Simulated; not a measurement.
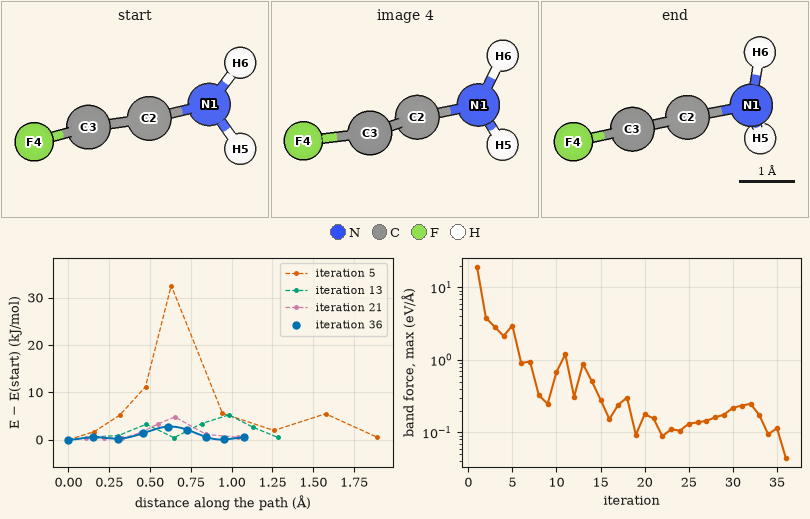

A nudged-elastic-band calculation for C2H2FN. Images are numbered from 0 (start) to 8 (end). The plot follows the band through its iterations. Style: ball-and-stick. Shown at a tilt.

These are results of RKS PBE-D4/def2-SVP, not measurements.

Input file:
```yaml
crystal:
  periodic: [false, false, false]
  atoms:
    - { symbol: "N", position_ang: [-0.419808, 1.029525, -0.261415] }
    - { symbol: C, position_ang: [0.027517, -0.223761, -0.001813] }
    - { symbol: C, position_ang: [0.233846, -1.429517, 0.093039] }
    - { symbol: F, position_ang: [0.731025, -2.590636, 0.3915] }
    - { symbol: H, position_ang: [0.213356, 1.602208, -0.828352] }
    - { symbol: H, position_ang: [-0.743937, 1.54828, 0.56084] }
basis:
  gaussian: { orbitals: def2-SVP }
hamiltonian:
  xc: pbe
  dispersion: d4
neb:
  order_check: false
  images: 7
  f_tol: 0.05
  max_iterations: 60
  final_atoms:
    - { symbol: "N", position_ang: [-0.07302631, 1.15225836, -0.01797012] }
    - { symbol: C, position_ang: [0.11406271, -0.19228357, 0.05770665] }
    - { symbol: C, position_ang: [0.34561932, -1.38466547, 0.1727527] }
    - { symbol: F, position_ang: [0.5795747, -2.65405689, 0.28495857] }
    - { symbol: H, position_ang: [0.01509415, 1.53501455, -0.96485967] }
    - { symbol: H, position_ang: [-0.93932557, 1.47983202, 0.42121087] }
  initial_path:
    images:
      - { positions_ang: [[-0.419808, 1.029525, -0.261415], [0.027517, -0.223761, -0.001813], [0.233846, -1.429517, 0.093039], [0.731025, -2.590636, 0.3915], [0.213356, 1.602208, -0.828352], [-0.743937, 1.54828, 0.56084]] }
      - { positions_ang: [[-0.53706253, 1.0339326, -0.2536227], [-0.04441385, -0.21824958, -0.01035586], [0.24158269, -1.38576976, 0.09950948], [0.78659361, -2.55257222, 0.34094912], [0.27661092, 1.42887709, -0.71523991], [-0.68131183, 1.62988087, 0.49255887]] }
      - { positions_ang: [[-0.65431707, 1.03834019, -0.2458304], [-0.1163447, -0.21273816, -0.01889872], [0.24931938, -1.34202251, 0.10597996], [0.84216221, -2.51450843, 0.29039823], [0.33986583, 1.25554619, -0.60212782], [-0.61868666, 1.71148173, 0.42427775]] }
      - { positions_ang: [[-0.7715716, 1.04274779, -0.2380381], [-0.18827555, -0.20722675, -0.02744158], [0.25705608, -1.29827527, 0.11245043], [0.89773082, -2.47644465, 0.23984735], [0.40312075, 1.08221528, -0.48901572], [-0.55606149, 1.7930826, 0.35599662]] }
      - { positions_ang: [[-0.88882614, 1.04715538, -0.2302458], [-0.2602064, -0.20171533, -0.03598444], [0.26479277, -1.25452803, 0.11892091], [0.95329942, -2.43838086, 0.18929647], [0.46637567, 0.90888437, -0.37590363], [-0.49343631, 1.87468347, 0.28771549]] }
      - { positions_ang: [[-0.68487618, 1.07343113, -0.17717688], [-0.16663912, -0.19935739, -0.01256167], [0.28499941, -1.28706239, 0.13237886], [0.85986824, -2.49229987, 0.21321199], [0.35355529, 1.06541692, -0.52314264], [-0.60490863, 1.7759706, 0.32108934]] }
      - { positions_ang: [[-0.48092622, 1.09970687, -0.12410796], [-0.07307185, -0.19699945, 0.01086111], [0.30520605, -1.31959675, 0.14583681], [0.76643706, -2.54621888, 0.23712752], [0.24073491, 1.22194946, -0.67038165], [-0.71638094, 1.67725774, 0.35446318]] }
      - { positions_ang: [[-0.27697627, 1.12598262, -0.07103904], [0.02049543, -0.19464151, 0.03428388], [0.32541268, -1.35213111, 0.15929475], [0.67300588, -2.60013788, 0.26104304], [0.12791453, 1.378482, -0.81762066], [-0.82785326, 1.57854488, 0.38783703]] }
      - { positions_ang: [[-0.07302631, 1.15225836, -0.01797012], [0.11406271, -0.19228357, 0.05770665], [0.34561932, -1.38466547, 0.1727527], [0.5795747, -2.65405689, 0.28495857], [0.01509415, 1.53501455, -0.96485967], [-0.93932557, 1.47983202, 0.42121087]] }
```

Run as
```bash
dft run input.yaml --threads 1 --pin off --max-ram 2048MiB --backend cpu --events-out ev --progress --plain --runs-dir out
```

> Judge this run.

The run is converged, with reservations. The band converged in 36 iterations. The largest component of the band force went from 19 to 0.044 eV/Å. The climbing image converged on the top of the path. Its vibrational analysis gives one imaginary mode (354i cm⁻¹), as a transition state must have. So low a barrier is close to what the force threshold can resolve. The first iteration put the highest image at 314.54 kJ/mol. Relative to the start the highest point is image 4 at +2.77 kJ/mol and the end lies at +0.52 kJ/mol, but the profile dips to +0.05 kJ/mol at image 7 on the way, so there is an intermediate minimum on the way.

The run took 8 min on 1 thread of Arm Neoverse N1 (shared host), peak memory 0.099 GiB.
